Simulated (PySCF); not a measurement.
**C8H18 (2,2,4-trimethylpentane): BLYP/6-31G(d) (spherical functions)**

Wanted: energy and gradient of C8H18 (2,2,4-trimethylpentane). The job is set up through a Python script.

The results are computed with PySCF 2.14.0.

11 further runs of the same task are left out: 2 that didn't finish, 9 set aside as unsound or not needed. Runs told in other sessions of the task aren't counted.

### Step 1. Starting point

C8H18 has 26 atoms, charge 0, and is taken as a singlet. SMILES: `CC(C)CC(C)(C)C`. The coordinates come from a PBE0-D4/def2-TZVP relaxation. This is one conformer, not always the lowest.

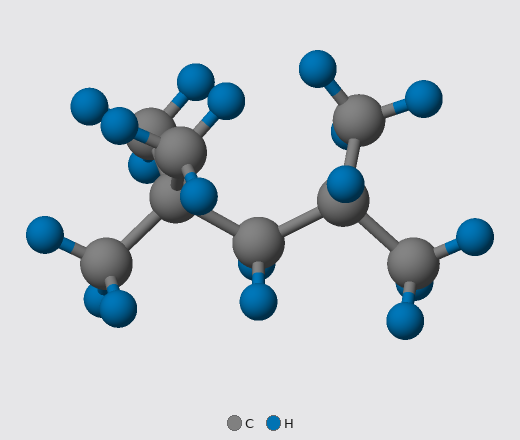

Viewed from a chosen angle; carbon grey, hydrogen blue.

### Step 2. Energy and gradient at BLYP/6-31G(d) (spherical functions)

job.py reads:

```python
# CC(C)CC(C)(C)C
from pyscf import gto, dft

molecule = gto.M(
    atom=[
    ('C', (-0.263700, -1.203200, -1.847000)),
    ('C', (0.299700, -1.401500, -0.446400)),
    ('C', (0.035800, -2.829600, 0.016500)),
    ('C', (-0.243800, -0.434400, 0.606700)),
    ('C', (0.012600, 1.079700, 0.477600)),
    ('C', (-0.954700, 1.748300, -0.499000)),
    ('C', (-0.223700, 1.696600, 1.856700)),
    ('C', (1.451200, 1.361600, 0.054900)),
    ('H', (0.065800, -0.268100, -2.301100)),
    ('H', (-1.358200, -1.202300, -1.833300)),
    ('H', (0.058200, -2.014500, -2.505600)),
    ('H', (1.387500, -1.269800, -0.498700)),
    ('H', (0.464200, -3.015900, 1.004700)),
    ('H', (-1.040000, -3.023600, 0.079500)),
    ('H', (0.462900, -3.556700, -0.678900)),
    ('H', (-1.327000, -0.592000, 0.700000)),
    ('H', (0.182600, -0.750800, 1.566600)),
    ('H', (-1.991800, 1.559100, -0.207600)),
    ('H', (-0.802800, 2.831700, -0.499400)),
    ('H', (-0.827400, 1.398800, -1.523200)),
    ('H', (-1.234300, 1.478500, 2.214600)),
    ('H', (-0.107400, 2.783600, 1.824400)),
    ('H', (0.484200, 1.302800, 2.591300)),
    ('H', (1.649900, 2.437000, 0.069300)),
    ('H', (2.163300, 0.882600, 0.733500)),
    ('H', (1.656900, 1.001900, -0.956000)),
],
    max_memory=39680,
    charge=0,
    verbose=3,
    spin=0,
    basis='6-31g*',
)

mf = dft.RKS(molecule, xc='blyp')
mf.conv_tol = 1e-09
mf.grids.level = 3
mf.kernel()

etot = mf.e_tot
print(f'total energy: {etot:.8f} hartree')
grad = mf.nuc_grad_method().kernel()
```

On the command line:

```bash
OMP_NUM_THREADS=1 python job.py
```

Log:

```text
<dir> SyntaxWarning: invalid escape sequence '\W'
  S = {(paw_set(r)[0], bool(re.search(r"spin_orbit\W+true|paw_fr", str((r.get("files") or {}).get("input") or "")) or re.search("(?i)spin.orbit\W+(value\W+)?(true|yes)|value\W+spin-orbit", json.dumps(r.get("inputs"), default=str)))) for r in records}
converged SCF energy = -315.458802255058
total energy: -315.45880226 hartree
--------------- RKS gradients ---------------
         x                y                z
0 C     0.0012916733    -0.0002900502     0.0056281549
1 C    -0.0040058947     0.0000622564     0.0003993877
2 C     0.0002655463     0.0057648264    -0.0014381238
3 C     0.0024160924     0.0014420692    -0.0036100069
4 C     0.0000229915    -0.0000535821     0.0003021425
5 C     0.0037158741    -0.0029237911     0.0037895874
6 C     0.0009666147    -0.0028464541    -0.0053797390
7 C    -0.0056894580    -0.0016146121     0.0015187383
8 H    -0.0017361699    -0.0054327498     0.0035977712
9 H     0.0068955761     0.0000923827     0.0007438038
10 H    -0.0017107445     0.0050114331     0.0049940754
11 H    -0.0066098641    -0.0003379688     0.0004766617
12 H    -0.0025905974     0.0019951460    -0.0063947780
13 H     0.0066489537     0.0020679866    -0.0006474465
14 H    -0.0026175500     0.0053255529     0.0041129090
15 H     0.0065437332     0.0014094352    -0.0010677961
16 H    -0.0022084009     0.0023493719    -0.0060379102
17 H     0.0070282597     0.0006242895    -0.0011406409
18 H    -0.0002131960    -0.0070716745     0.0007322101
19 H    -0.0001105309     0.0012796361     0.0064876258
20 H     0.0062383294     0.0008486558    -0.0031814381
21 H    -0.0005619380    -0.0070359976    -0.0008414228
22 H    -0.0041391507     0.0018972670    -0.0054660428
23 H    -0.0022575965    -0.0067411930     0.0001880547
24 H    -0.0052904596     0.0025887120    -0.0038230334
25 H    -0.0022671937     0.0016564735     0.0060835025
----------------------------------------------
```

Wall time 2.6 min (1 thread of Arm Neoverse N1, host not shared); peak memory 1.8 GiB.

### Step 3. Outcome

Level: BLYP/6-31G* (spherical functions).

| quantity | value |
| --- | --- |
| total energy | -315.45880 Eh |
| dipole moment | 0.10 D |
| HOMO energy | -6.71 eV |
| LUMO energy | 1.45 eV |
| HOMO–LUMO gap | 8.16 eV |
| largest force on an atom | 0.374 eV/Å |

The largest force is 0.37 eV/Å: the shape isn't a stationary point for this species at this level.
